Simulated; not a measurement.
Geometry relaxation, with input and output: Sr₈Zr₆B₂O₂₄ (part 1 of 2)

The run: geometry relaxation of Sr₈Zr₆B₂O₂₄ (defect cell, 40 atoms in the cell). Method and program: DFT, PBEsol, PAW, plane waves.

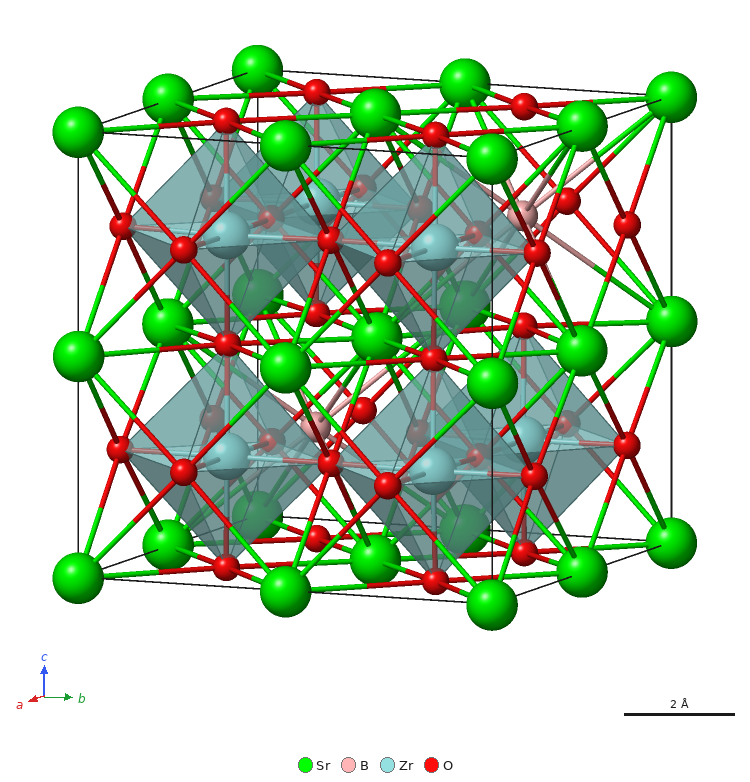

**Figure 1.** The structure as given in the input (polyhedral view of the cell of the calculation, seen slightly off an axis; polyhedra are completed across the faces of the cell).

### Key numbers

| quantity | value |
| --- | --- |
| outcome | converged |
| electrons treated | 302 |
| free energy | −66535.2277 eV |
| Fermi energy | 9.894 eV |
| largest force (length of the vector) at the end | 0.030 eV/Å |
| hardware | 8 threads of Arm Neoverse-N1, 14 GiB of memory available, shared host |
| wall time | 3.9 min (CPU time 27 min) |
| peak memory | 1.1 GiB |

The k-point mesh is coarse for a cell of this size, so the results may not be converged.

### Input
```yaml
crystal:
  lattice:
    - [8.260000, 0.000000, 0.000000]
    - [0.000000, 8.260000, 0.000000]
    - [0.000000, 0.000000, 8.260000]
  atoms:
    - { symbol: Sr, position: [0.003656, 0.001176, 0.998177] }
    - { symbol: Sr, position: [0.004513, 0.002568, 0.495605] }
    - { symbol: Sr, position: [0.995961, 0.499146, 0.996716] }
    - { symbol: Sr, position: [0.003159, 0.502081, 0.499977] }
    - { symbol: Sr, position: [0.501435, 0.001065, 0.002612] }
    - { symbol: Sr, position: [0.503660, 0.001368, 0.498983] }
    - { symbol: Sr, position: [0.499396, 0.500972, 0.998735] }
    - { symbol: Sr, position: [0.499971, 0.504626, 0.497638] }
    - { symbol: B, position: [0.255297, 0.250751, 0.248247] }
    - { symbol: B, position: [0.251281, 0.749082, 0.751494] }
    - { symbol: Zr, position: [0.249439, 0.251254, 0.752772] }
    - { symbol: Zr, position: [0.248998, 0.749717, 0.248867] }
    - { symbol: Zr, position: [0.747882, 0.249634, 0.251194] }
    - { symbol: Zr, position: [0.752742, 0.251830, 0.747278] }
    - { symbol: Zr, position: [0.750847, 0.748897, 0.248538] }
    - { symbol: Zr, position: [0.752887, 0.754532, 0.750732] }
    - { symbol: O, position: [0.247770, 0.250002, 0.997210] }
    - { symbol: O, position: [0.252550, 0.251091, 0.502912] }
    - { symbol: O, position: [0.252437, 0.753491, 0.996736] }
    - { symbol: O, position: [0.251973, 0.752150, 0.504334] }
    - { symbol: O, position: [0.748602, 0.248374, 0.002078] }
    - { symbol: O, position: [0.751682, 0.252523, 0.503615] }
    - { symbol: O, position: [0.745516, 0.752659, 0.000473] }
    - { symbol: O, position: [0.746972, 0.748595, 0.499446] }
    - { symbol: O, position: [0.999412, 0.254541, 0.250257] }
    - { symbol: O, position: [0.000436, 0.254834, 0.749274] }
    - { symbol: O, position: [0.001484, 0.748122, 0.250249] }
    - { symbol: O, position: [0.001437, 0.748499, 0.749748] }
    - { symbol: O, position: [0.500806, 0.251697, 0.250081] }
    - { symbol: O, position: [0.498567, 0.248389, 0.749412] }
    - { symbol: O, position: [0.501623, 0.753409, 0.246234] }
    - { symbol: O, position: [0.500065, 0.749475, 0.745144] }
    - { symbol: O, position: [0.247240, 0.999466, 0.251011] }
    - { symbol: O, position: [0.249075, 0.000999, 0.745813] }
    - { symbol: O, position: [0.251410, 0.500231, 0.249001] }
    - { symbol: O, position: [0.252002, 0.502242, 0.751491] }
    - { symbol: O, position: [0.747859, 0.992206, 0.250742] }
    - { symbol: O, position: [0.752558, 0.000998, 0.752631] }
    - { symbol: O, position: [0.748767, 0.501609, 0.250702] }
    - { symbol: O, position: [0.747425, 0.500377, 0.750984] }
  symmetry: { detect: false }
kpoints:
  mp_grid: { grid: [1, 1, 1], shift: [0.25, 0.25, 0.25] }
hamiltonian:
  xc: pbesol
scf:
  occupations: { method: fermi_dirac, width: 0.01 }
relax:
  f_tol: 0.03
  max_steps: 80
  escape_saddle: false
  adjacent_minimum: "off"
output:
  forces: true
  eigenvalues: true
  populations: true
```

Run as:
```bash
dft run in.yaml --threads 8 --pin off --max-ram 13300MiB --runs-dir r --events-out ev --progress --plain
```

### Log
```
Pseudopotentials: kind: paw
Functional definition: PBEsol
  exchange = pbesol_x
  correlation = pbesol_c
Crystal: 40 atoms, lattice volume = 563.560 Å³
Basis set: ecut = 420 eV, 11067 PW (Γ), exchange–correlation on 120×120×120 points (8 copies of the dense FFT grid, shifted against one another)
Bands: 191, of which v1, the nominal top of the filled ones, is band 151 counted from 1 (150 counted from 0)
Symmetry: 1 space group operations
k-points: 1
Non-local potential: Sr, projectors of the file, l = 0: 3, l = 1: 2, l = 2: 2
Non-local potential: B, projectors of the file, l = 0: 2, l = 1: 2, l = 2: 1
Non-local potential: Zr, projectors of the file, l = 0: 3, l = 1: 2, l = 2: 2, l = 3: 2
Non-local potential: O, projectors of the file, l = 0: 2, l = 1: 2, l = 2: 1
PAW form: soft (Blöchl's): semilocal exchange-correlation on the pseudo side does not see the compensation charge
PAW frozen core: Sr, regenerated for the run's functional, and the local potential with it (the file was generated under x = pbe(κ = 0.804, μ = 0.2195149727645171), c = pbe(β = 0.06672455060314922))
PAW frozen core: B, regenerated for the run's functional, and the local potential with it (the file was generated under x = pbe(κ = 0.804, μ = 0.2195149727645171), c = pbe(β = 0.06672455060314922))
PAW frozen core: Zr, regenerated for the run's functional, and the local potential with it (the file was generated under x = pbe(κ = 0.804, μ = 0.2195149727645171), c = pbe(β = 0.06672455060314922))
PAW frozen core: O, regenerated for the run's functional, and the local potential with it (the file was generated under x = pbe(κ = 0.804, μ = 0.2195149727645171), c = pbe(β = 0.06672455060314922))
PAW one-centre angular grid: Sr, 110 points (default); XC on 64 Gauss nodes
PAW one-centre angular grid: B, 110 points (default); XC on 64 Gauss nodes
PAW one-centre angular grid: Zr, 590 points (default); XC on 64 Gauss nodes
PAW one-centre angular grid: O, 110 points (default); XC on 64 Gauss nodes
Initial density: superposition of atomic densities (neutral atoms: chi_scale 0, normalization atom), corrected by the library's trained network
Initial wavefunctions: pseudopotential atomic-orbital guess
Functional: x = pbesol(κ = 0.804, μ = 0.12345679012345678), c = pbesol(β = 0.046)
SCF iter   1: F=—  HF=-66522.644049 eV  |F-HF|=—  |Δ(HF+E_count)|=         —  Δρ=2.63e-2  dr2=4.22e0  ethr=1.77e-3  ⟨swp⟩=8.0  Hψ=948  notcnv=0  defer=12
preconditioner: auto → Resta (q_TF=auto, 2.459 Å⁻¹)  ε∞=3.9  [insulator: Δε(μ)=0.192 eV  Ē_g=15.329 eV  σ=0.010 eV  W_gap=1.00  n_scr=146 (ndim 8)  ℏωp=25.9 eV  f_vac=0.001  D(μ)=0.03/eV (n_scr^D=0)  ε∞_Penn≈3.9]
SCF iter   2: F=—  HF=-66522.137844 eV  |F-HF|=—  |Δ(HF+E_count)|=   5.06e-1  Δρ=1.89e-2  dr2=2.45e0  ethr=1.40e-3  ⟨swp⟩=2.0  Hψ=280  notcnv=0  defer=32
SCF iter   3: F=—  HF=-66522.020673 eV  |F-HF|=—  |Δ(HF+E_count)|=   1.17e-1  Δρ=9.82e-3  dr2=6.07e-1  ethr=8.13e-4  ⟨swp⟩=1.0  Hψ=159  notcnv=0  defer=32
SCF iter   4: F=—  HF=-66521.984163 eV  |F-HF|=—  |Δ(HF+E_count)|=   3.65e-2  Δρ=4.48e-3  dr2=9.12e-2  ethr=2.01e-4  ⟨swp⟩=1.0  Hψ=159  notcnv=0  defer=32
SCF iter   5: F=—  HF=-66521.975161 eV  |F-HF|=—  |Δ(HF+E_count)|=   9.00e-3  Δρ=1.90e-3  dr2=2.91e-2  ethr=3.02e-5  ⟨swp⟩=2.0  Hψ=166  notcnv=0  defer=32
SCF iter   6: F=—  HF=-66521.973339 eV  |F-HF|=—  |Δ(HF+E_count)|=   1.82e-3  Δρ=1.38e-3  dr2=9.93e-3  ethr=9.63e-6  ⟨swp⟩=2.0  Hψ=161  notcnv=0  defer=32
SCF iter   7: F=—  HF=-66521.972418 eV  |F-HF|=—  |Δ(HF+E_count)|=   9.21e-4  Δρ=1.42e-3  dr2=1.51e-2  ethr=3.29e-6  ⟨swp⟩=1.0  Hψ=191  notcnv=0  defer=32
SCF iter   8: F=—  HF=-66521.972115 eV  |F-HF|=—  |Δ(HF+E_count)|=   3.03e-4  Δρ=3.91e-4  dr2=9.85e-4  ethr=3.29e-6  ⟨swp⟩=1.0  Hψ=159  notcnv=0  defer=32
SCF iter   9: F=—  HF=-66521.972085 eV  |F-HF|=—  |Δ(HF+E_count)|=   3.00e-5  Δρ=1.44e-4  dr2=1.02e-4  ethr=3.26e-7  ⟨swp⟩=1.0  Hψ=159  notcnv=0  defer=32
SCF iter  10: F=—  HF=-66521.972083 eV  |F-HF|=—  |Δ(HF+E_count)|=   2.64e-6  Δρ=1.24e-4  dr2=1.19e-4  ethr=3.36e-8  ⟨swp⟩=1.0  Hψ=159  notcnv=0  defer=32
SCF iter  11: F=-66521.972079 eV  HF=-66521.972080 eV  |F-HF|=1.26e-6  |Δ(HF+E_count)|=   2.64e-6  Δρ=1.37e-5  dr2=1.43e-6  ethr=7.45e-9  ⟨swp⟩=15.0  Hψ=1149  notcnv=0
SCF 1 converged in 11 iterations: F = -66521.972079 eV  dr2 = 1.43e-6
  greatest PAW one-centre occupation: 0.996 electrons in one spin orbital (limit 2), on the Zr atom at site 14 (counted from 0), in its partial waves of l = 0
relax step   1: F+E_penalty+E_count = -66521.97207863 eV  Δ(F+E_penalty+E_count) = +0.000e0 eV  max|allowed force component| = 2.820e0 eV/Å  Δτ_max = 0.0000 Å  (11 SCF iters, dr2 threshold 2.25e-5 eV, accepted)
Initial density: handed on by an earlier stage of this run
Initial wavefunctions: those handed on with the density
SCF iter   1: F=—  HF=-66525.802565 eV  |F-HF|=—  |Δ(HF+E_count)|=         —  Δρ=3.10e-2  dr2=1.15e1  ethr=3.10e-3  ⟨swp⟩=7.0  Hψ=486  notcnv=0  defer=30
preconditioner: auto → Resta (q_TF=auto, 2.459 Å⁻¹)  ε∞=4.0  [insulator: Δε(μ)=0.364 eV  Ē_g=14.719 eV  σ=0.010 eV  W_gap=1.00  n_scr=146 (ndim 8)  ℏωp=25.3 eV  f_vac=0.002  D(μ)=0.00/eV (n_scr^D=0)  ε∞_Penn≈4.0]
SCF iter   2: F=—  HF=-66524.557174 eV  |F-HF|=—  |Δ(HF+E_count)|=    1.25e0  Δρ=2.01e-2  dr2=2.36e0  ethr=3.10e-3  ⟨swp⟩=2.0  Hψ=230  notcnv=0  defer=30
preconditioner: auto → Kerker (q_TF=auto, 2.459 Å⁻¹)  [metal: Δε(μ)=0.017 eV  Ē_g=15.463 eV  σ=0.010 eV  W_gap=0.39  n_scr=146 (ndim 8)  ℏωp=25.9 eV  f_vac=0.001  D(μ)=84.55/eV (n_scr^D=1356)]
SCF iter   3: F=—  HF=-66524.287691 eV  |F-HF|=—  |Δ(HF+E_count)|=   2.69e-1  Δρ=9.17e-3  dr2=7.51e-1  ethr=7.81e-4  ⟨swp⟩=2.0  Hψ=233  notcnv=0  defer=30
SCF iter   4: F=—  HF=-66524.242089 eV  |F-HF|=—  |Δ(HF+E_count)|=   4.56e-2  Δρ=2.10e-2  dr2=3.60e0  ethr=2.49e-4  ⟨swp⟩=2.0  Hψ=233  notcnv=0  defer=30  recentre
SCF iter   5: F=—  HF=-66524.241628 eV  |F-HF|=—  |Δ(HF+E_count)|=   4.61e-4  Δρ=1.98e-2  dr2=2.81e0  ethr=2.49e-4  ⟨swp⟩=3.0  Hψ=230  notcnv=0  defer=30
SCF iter   6: F=—  HF=-66524.144747 eV  |F-HF|=—  |Δ(HF+E_count)|=   9.69e-2  Δρ=5.70e-3  dr2=1.74e-1  ethr=2.49e-4  ⟨swp⟩=1.0  Hψ=161  notcnv=0  defer=30
SCF iter   7: F=—  HF=-66524.127955 eV  |F-HF|=—  |Δ(HF+E_count)|=   1.68e-2  Δρ=3.55e-3  dr2=6.12e-2  ethr=5.75e-5  ⟨swp⟩=2.0  Hψ=168  notcnv=0  defer=30
relax step   2: F+E_penalty+E_count = -66524.11764459 eV  Δ(F+E_penalty+E_count) = -2.146e0 eV  max|allowed force component| = 1.685e0 eV/Å  Δτ_max = 0.1947 Å  (14 SCF iters, dr2 threshold 1.00e-4 eV, accepted)
preconditioner: auto → Resta (q_TF=auto, 2.459 Å⁻¹)  ε∞=4.4  [insulator: Δε(μ)=0.059 eV  Ē_g=13.059 eV  σ=0.010 eV  W_gap=0.90  n_scr=146 (ndim 8)  ℏωp=24.1 eV  f_vac=0.002  D(μ)=20.40/eV (n_scr^D=170)  ε∞_Penn≈4.4]
relax step   3: F+E_penalty+E_count = -66524.64209166 eV  Δ(F+E_penalty+E_count) = -5.244e-1 eV  max|allowed force component| = 9.923e-1 eV/Å  Δτ_max = 0.1312 Å  (9 SCF iters, dr2 threshold 1.00e-4 eV, accepted)
preconditioner: auto → Kerker (q_TF=auto, 2.459 Å⁻¹)  [metal: Δε(μ)=0.005 eV  Ē_g=13.030 eV  σ=0.010 eV  W_gap=0.12  n_scr=146 (ndim 8)  ℏωp=24.1 eV  f_vac=0.001  D(μ)=99.81/eV (n_scr^D=1742)]
relax step   4: F+E_penalty+E_count = -66524.88331595 eV  Δ(F+E_penalty+E_count) = -2.412e-1 eV  max|allowed force component| = 9.326e-1 eV/Å  Δτ_max = 0.1012 Å  (10 SCF iters, dr2 threshold 1.00e-4 eV, accepted)
preconditioner: auto → Resta (q_TF=auto, 2.459 Å⁻¹)  ε∞=4.4  [insulator: Δε(μ)=0.022 eV  Ē_g=13.072 eV  σ=0.010 eV  W_gap=0.51  n_scr=146 (ndim 8)  ℏωp=24.1 eV  f_vac=0.002  D(μ)=75.84/eV (n_scr^D=1188)  ε∞_Penn≈4.4]
relax step   5: F+E_penalty+E_count = -66525.48188654 eV  Δ(F+E_penalty+E_count) = -5.986e-1 eV  max|allowed force component| = 1.724e0 eV/Å  Δτ_max = 0.1050 Å  (10 SCF iters, dr2 threshold 1.00e-4 eV, accepted)
preconditioner: auto → Resta (q_TF=auto, 2.459 Å⁻¹)  ε∞=4.4  [insulator: Δε(μ)=0.037 eV  Ē_g=13.079 eV  σ=0.010 eV  W_gap=0.73  n_scr=146 (ndim 8)  ℏωp=24.1 eV  f_vac=0.002  D(μ)=46.39/eV (n_scr^D=514)  ε∞_Penn≈4.4]
preconditioner: auto → Kerker (q_TF=auto, 2.459 Å⁻¹)  [metal: Δε(μ)=0.015 eV  Ē_g=13.079 eV  σ=0.010 eV  W_gap=0.37  n_scr=146 (ndim 8)  ℏωp=24.1 eV  f_vac=0.002  D(μ)=86.61/eV (n_scr^D=1364)]
relax step   6: F+E_penalty+E_count = -66526.31439935 eV  Δ(F+E_penalty+E_count) = -8.325e-1 eV  max|allowed force component| = 2.505e0 eV/Å  Δτ_max = 0.1391 Å  (14 SCF iters, dr2 threshold 1.00e-4 eV, accepted)
preconditioner: auto → Resta (q_TF=auto, 2.459 Å⁻¹)  ε∞=3.8  [insulator: Δε(μ)=0.097 eV  Ē_g=15.509 eV  σ=0.010 eV  W_gap=0.98  n_scr=146 (ndim 8)  ℏωp=25.9 eV  f_vac=0.003  D(μ)=3.11/eV (n_scr^D=6)  ε∞_Penn≈3.8]
relax step   7: F+E_penalty+E_count = -66527.66924693 eV  Δ(F+E_penalty+E_count) = -1.355e0 eV  max|allowed force component| = 1.748e0 eV/Å  Δτ_max = 0.1937 Å  (12 SCF iters, dr2 threshold 1.00e-4 eV, accepted)
preconditioner: auto → Resta (q_TF=auto, 2.459 Å⁻¹)  ε∞=3.8  [insulator: Δε(μ)=0.177 eV  Ē_g=15.578 eV  σ=0.010 eV  W_gap=1.00  n_scr=146 (ndim 8)  ℏωp=25.9 eV  f_vac=0.003  D(μ)=0.06/eV (n_scr^D=0)  ε∞_Penn≈3.8]
relax step   8: F+E_penalty+E_count = -66528.60462680 eV  Δ(F+E_penalty+E_count) = -9.354e-1 eV  max|allowed force component| = 3.124e0 eV/Å  Δτ_max = 0.1950 Å  (16 SCF iters, dr2 threshold 1.00e-4 eV, accepted)
preconditioner: auto → Resta (q_TF=auto, 2.459 Å⁻¹)  ε∞=3.7  [insulator: Δε(μ)=0.130 eV  Ē_g=15.635 eV  σ=0.010 eV  W_gap=1.00  n_scr=146 (ndim 8)  ℏωp=25.9 eV  f_vac=0.003  D(μ)=0.59/eV (n_scr^D=0)  ε∞_Penn≈3.7]
relax step   9: F+E_penalty+E_count = -66530.01739723 eV  Δ(F+E_penalty+E_count) = -1.413e0 eV  max|allowed force component| = 2.400e0 eV/Å  Δτ_max = 0.1957 Å  (16 SCF iters, dr2 threshold 1.00e-4 eV, accepted)
preconditioner: auto → Resta (q_TF=auto, 2.459 Å⁻¹)  ε∞=3.7  [insulator: Δε(μ)=0.068 eV  Ē_g=15.676 eV  σ=0.010 eV  W_gap=0.94  n_scr=146 (ndim 8)  ℏωp=25.9 eV  f_vac=0.004  D(μ)=12.51/eV (n_scr^D=80)  ε∞_Penn≈3.7]
relax step  10: F+E_penalty+E_count = -66531.29630378 eV  Δ(F+E_penalty+E_count) = -1.279e0 eV  max|allowed force component| = 1.931e0 eV/Å  Δτ_max = 0.2000 Å  (14 SCF iters, dr2 threshold 1.00e-4 eV, accepted)
preconditioner: auto → Resta (q_TF=auto, 2.459 Å⁻¹)  ε∞=3.7  [insulator: Δε(μ)=0.158 eV  Ē_g=15.702 eV  σ=0.010 eV  W_gap=1.00  n_scr=146 (ndim 8)  ℏωp=25.9 eV  f_vac=0.005  D(μ)=0.15/eV (n_scr^D=0)  ε∞_Penn≈3.7]
relax step  11: F+E_penalty+E_count = -66532.13825308 eV  Δ(F+E_penalty+E_count) = -8.419e-1 eV  max|allowed force component| = 4.128e0 eV/Å  Δτ_max = 0.1947 Å  (13 SCF iters, dr2 threshold 1.00e-4 eV, accepted)
preconditioner: auto → Resta (q_TF=auto, 2.459 Å⁻¹)  ε∞=4.2  [insulator: Δε(μ)=0.174 eV  Ē_g=13.387 eV  σ=0.010 eV  W_gap=1.00  n_scr=146 (ndim 8)  ℏωp=24.1 eV  f_vac=0.009  D(μ)=0.07/eV (n_scr^D=0)  ε∞_Penn≈4.2]
relax step  12: F+E_penalty+E_count = -66532.79136967 eV  Δ(F+E_penalty+E_count) = -6.531e-1 eV  max|allowed force component| = 2.287e0 eV/Å  Δτ_max = 0.2000 Å  (11 SCF iters, dr2 threshold 1.00e-4 eV, accepted)
preconditioner: auto → Resta (q_TF=auto, 2.459 Å⁻¹)  ε∞=3.7  [insulator: Δε(μ)=0.275 eV  Ē_g=15.684 eV  σ=0.010 eV  W_gap=1.00  n_scr=146 (ndim 8)  ℏωp=25.9 eV  f_vac=0.012  D(μ)=0.00/eV (n_scr^D=0)  ε∞_Penn≈3.7]
relax step  13: F+E_penalty+E_count = -66533.31747259 eV  Δ(F+E_penalty+E_count) = -5.261e-1 eV  max|allowed force component| = 6.454e-1 eV/Å  Δτ_max = 0.1955 Å  (12 SCF iters, dr2 threshold 1.00e-4 eV, accepted)
preconditioner: auto → Resta (q_TF=auto, 2.459 Å⁻¹)  ε∞=3.7  [insulator: Δε(μ)=0.481 eV  Ē_g=15.700 eV  σ=0.010 eV  W_gap=1.00  n_scr=146 (ndim 8)  ℏωp=25.9 eV  f_vac=0.016  D(μ)=0.00/eV (n_scr^D=0)  ε∞_Penn≈3.7]
relax step  14: F+E_penalty+E_count = -66533.65847686 eV  Δ(F+E_penalty+E_count) = -3.410e-1 eV  max|allowed force component| = 7.173e-1 eV/Å  Δτ_max = 0.1952 Å  (10 SCF iters, dr2 threshold 3.32e-5 eV, accepted)
preconditioner: auto → Resta (q_TF=auto, 2.459 Å⁻¹)  ε∞=3.7  [insulator: Δε(μ)=0.925 eV  Ē_g=15.573 eV  σ=0.010 eV  W_gap=1.00  n_scr=146 (ndim 8)  ℏωp=25.8 eV  f_vac=0.018  D(μ)=0.00/eV (n_scr^D=0)  ε∞_Penn≈3.7]
relax step  15: F+E_penalty+E_count = -66534.00223110 eV  Δ(F+E_penalty+E_count) = -3.438e-1 eV  max|allowed force component| = 6.528e-1 eV/Å  Δτ_max = 0.1950 Å  (8 SCF iters, dr2 threshold 4.10e-5 eV, accepted)
preconditioner: auto → Resta (q_TF=auto, 2.459 Å⁻¹)  ε∞=3.7  [insulator: Δε(μ)=1.623 eV  Ē_g=15.573 eV  σ=0.010 eV  W_gap=1.00  n_scr=146 (ndim 8)  ℏωp=25.8 eV  f_vac=0.018  D(μ)=0.00/eV (n_scr^D=0)  ε∞_Penn≈3.7]
relax step  16: F+E_penalty+E_count = -66534.27063436 eV  Δ(F+E_penalty+E_count) = -2.684e-1 eV  max|allowed force component| = 4.793e-1 eV/Å  Δτ_max = 0.1906 Å  (7 SCF iters, dr2 threshold 1.00e-4 eV, accepted)
preconditioner: auto → Resta (q_TF=auto, 2.459 Å⁻¹)  ε∞=3.7  [insulator: Δε(μ)=2.524 eV  Ē_g=15.701 eV  σ=0.010 eV  W_gap=1.00  n_scr=146 (ndim 8)  ℏωp=25.9 eV  f_vac=0.020  D(μ)=0.00/eV (n_scr^D=0)  ε∞_Penn≈3.7]
relax step  17: F+E_penalty+E_count = -66534.57519015 eV  Δ(F+E_penalty+E_count) = -3.046e-1 eV  max|allowed force component| = 9.443e-1 eV/Å  Δτ_max = 0.2000 Å  (8 SCF iters, dr2 threshold 1.00e-4 eV, accepted)
preconditioner: auto → Resta (q_TF=auto, 2.459 Å⁻¹)  ε∞=4.2  [insulator: Δε(μ)=3.308 eV  Ē_g=13.406 eV  σ=0.010 eV  W_gap=1.00  n_scr=146 (ndim 8)  ℏωp=24.1 eV  f_vac=0.021  D(μ)=0.00/eV (n_scr^D=0)  ε∞_Penn≈4.2]
relax step  18: F+E_penalty+E_count = -66534.88595974 eV  Δ(F+E_penalty+E_count) = -3.108e-1 eV  max|allowed force component| = 8.107e-1 eV/Å  Δτ_max = 0.1948 Å  (7 SCF iters, dr2 threshold 1.00e-4 eV, accepted)
preconditioner: auto → Resta (q_TF=auto, 2.459 Å⁻¹)  ε∞=4.3  [insulator: Δε(μ)=3.265 eV  Ē_g=13.384 eV  σ=0.010 eV  W_gap=1.00  n_scr=146 (ndim 8)  ℏωp=24.1 eV  f_vac=0.024  D(μ)=0.00/eV (n_scr^D=0)  ε∞_Penn≈4.3]
relax step  19: F+E_penalty+E_count = -66535.00052210 eV  Δ(F+E_penalty+E_count) = -1.146e-1 eV  max|allowed force component| = 5.710e-1 eV/Å  Δτ_max = 0.2000 Å  (7 SCF iters, dr2 threshold 1.00e-4 eV, accepted)
preconditioner: auto → Resta (q_TF=auto, 2.459 Å⁻¹)  ε∞=3.7  [insulator: Δε(μ)=3.266 eV  Ē_g=15.752 eV  σ=0.010 eV  W_gap=1.00  n_scr=146 (ndim 8)  ℏωp=25.9 eV  f_vac=0.023  D(μ)=0.00/eV (n_scr^D=0)  ε∞_Penn≈3.7]
relax step  20: F+E_penalty+E_count = -66535.06691298 eV  Δ(F+E_penalty+E_count) = -6.639e-2 eV  max|allowed force component| = 2.613e-1 eV/Å  Δτ_max = 0.0803 Å  (6 SCF iters, dr2 threshold 1.00e-4 eV, accepted)
preconditioner: auto → Resta (q_TF=auto, 2.459 Å⁻¹)  ε∞=4.2  [insulator: Δε(μ)=3.134 eV  Ē_g=13.406 eV  σ=0.010 eV  W_gap=1.00  n_scr=146 (ndim 8)  ℏωp=24.1 eV  f_vac=0.025  D(μ)=0.00/eV (n_scr^D=0)  ε∞_Penn≈4.2]
relax step  21: F+E_penalty+E_count = -66535.01293766 eV  Δ(F+E_penalty+E_count) = +5.398e-2 eV  max|allowed force component| = 1.238e0 eV/Å  Δτ_max = 0.2000 Å  (8 SCF iters, dr2 threshold 1.43e-5 eV, rejected (line search))
preconditioner: auto → Resta (q_TF=auto, 2.459 Å⁻¹)  ε∞=4.2  [insulator: Δε(μ)=3.232 eV  Ē_g=13.392 eV  σ=0.010 eV  W_gap=1.00  n_scr=146 (ndim 8)  ℏωp=24.1 eV  f_vac=0.023  D(μ)=0.00/eV (n_scr^D=0)  ε∞_Penn≈4.2]
relax step  22: F+E_penalty+E_count = -66535.13663715 eV  Δ(F+E_penalty+E_count) = -6.972e-2 eV  max|allowed force component| = 2.095e-1 eV/Å  Δτ_max = 0.0975 Å  (10 SCF iters, accepted)
preconditioner: auto → Resta (q_TF=auto, 2.459 Å⁻¹)  ε∞=3.7  [insulator: Δε(μ)=3.269 eV  Ē_g=15.646 eV  σ=0.010 eV  W_gap=1.00  n_scr=146 (ndim 8)  ℏωp=25.8 eV  f_vac=0.025  D(μ)=0.00/eV (n_scr^D=0)  ε∞_Penn≈3.7]
```
